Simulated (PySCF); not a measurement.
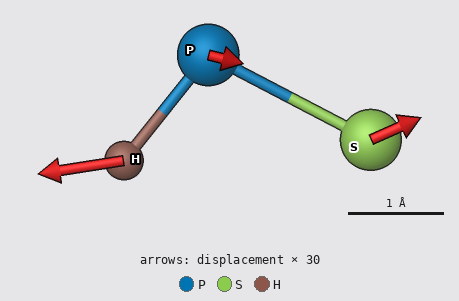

A relaxation of HPS. The starting structure is drawn; red arrows show the displacements, magnified 30 times. The two geometries are superimposed by the best rigid fit.

Style: ball-and-stick. Shown at a tilt.

The start comes from GFN2-xTB.

Computed with PBE0-D3(BJ)/def2-SVP geometry optimisation, gas phase (PySCF 2.14.0, density-fitted response routines). 

What happened in the run?

The largest move after the best rigid fit is that of the H atom, 0.031 Å. Largest moves by element: H 0.031 Å, S 0.020 Å, P 0.013 Å. Among the contacts that change: H–P 1.424 → 1.453 Å. After 3 geometry steps the energy has fallen by 0.96 kJ/mol. The run took about 6 core-seconds on a shared host.
